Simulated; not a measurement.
**GeNH5: single-point calculation**

- system: GeNH5, SMILES N.[GeH2]
- method: wB97X/def2-SVPD, RKS

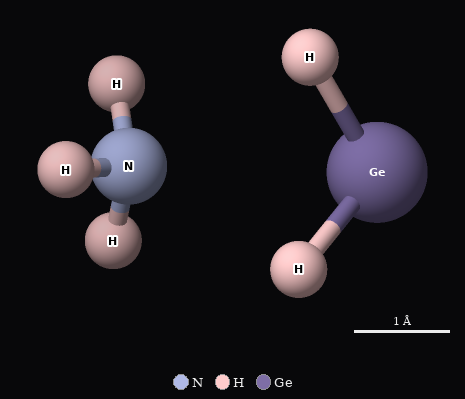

*The input geometry (ball-and-stick view, seen at a tilt). Sticks mark near contacts.*

The input:
```yaml
crystal:
  periodic: [false, false, false]
  atoms:
    - {symbol: "N", position_ang: [0.848950, 0.022930, 0.148880]}
    - {symbol: H, position_ang: [1.352100, -0.482440, 0.866360]}
    - {symbol: H, position_ang: [0.763910, -0.560030, -0.672160]}
    - {symbol: H, position_ang: [1.355690, 0.864430, -0.094330]}
    - {symbol: Ge, position_ang: [-2.294790, 0.462100, 0.552160]}
    - {symbol: H, position_ang: [-2.314850, 0.872880, -1.022720]}
    - {symbol: H, position_ang: [-2.471720, -1.080770, 0.062860]}
basis:
  gaussian:
    orbitals: def2-SVPD
hamiltonian:
  xc: {name: wB97X}
```

Run on 1 thread of Intel Xeon @ 2.70GHz, 189 GiB of memory available, shared host.

Launch command:
```bash
dft run run.yaml --threads 1 --pin off --max-ram 2610MiB --events-out events.jsonl --progress --plain --runs-dir runs
```

Output:
```
Functional definition: wB97X
  name "wB97X"
  parameter omega = 0.3/bohr
  parameter cx = 0.157706
  parameter cx1 = 0.726479
  parameter cx2 = 1.04760
  parameter cx3 = -5.70635
  parameter cx4 = 13.2794
  parameter css1 = -4.33879
  parameter css2 = 18.2308
  parameter css3 = -31.7430
  parameter css4 = 17.2901
  parameter cos1 = 2.37031
  parameter cos2 = -11.3995
  parameter cos3 = 6.58405
  parameter cos4 = -3.78132
  exchange = spin_sum(e_x_unif_sr(omega)*poly(b97_u_x, 1 - cx, cx1, cx2, cx3, cx4)) + cx*exact_x_sr(omega)
      + exact_x_lr(omega)
  correlation = spin_sum(e_c_pw_same_spin*poly(b97_u_same, 1, css1, css2, css3, css4))
      + integral(e_c_pw_opposite_spin*poly(b97_u_opposite, 1, cos1, cos2, cos3, cos4))
920 factors; their error is unknown
339 factors; integrals over basis functions are off by at most 6.3e-6 eV
mean field evaluation 1: about -58078.2547 eV, gradient 3.8e1 eV
mean field evaluation 2: about -58078.6375 eV, gradient 3.5e1 eV
mean field evaluation 4: about -58081.0370 eV, gradient 3.1e-1 eV
mean field evaluation 8: about -58081.1340 eV, gradient 1.8e-1 eV
mean field evaluation 16: about -58081.1341 eV, gradient 5.8e-5 eV
mean field -58081.13408427 eV, -2134.4423087901 hartree, gradient 5.8e-5 eV, S^2 0.000000; 0 other end points of the search recorded, 0 dependent functions left out
reference -58081.13405276 eV, -2134.4423076321 hartree; 22, 22 occupied and 76, 76 virtual orbitals, 920 factors
Total energy: -58081.13405276 eV, -2134.4423076321 hartree
```

Key numbers:

```csv
quantity,value
outcome,converged
total energy,−2134.442308 hartree
basis functions,98
SCF solution under orbital rotations,stable
wall time,6.6 s
peak memory,0.24 GiB
```
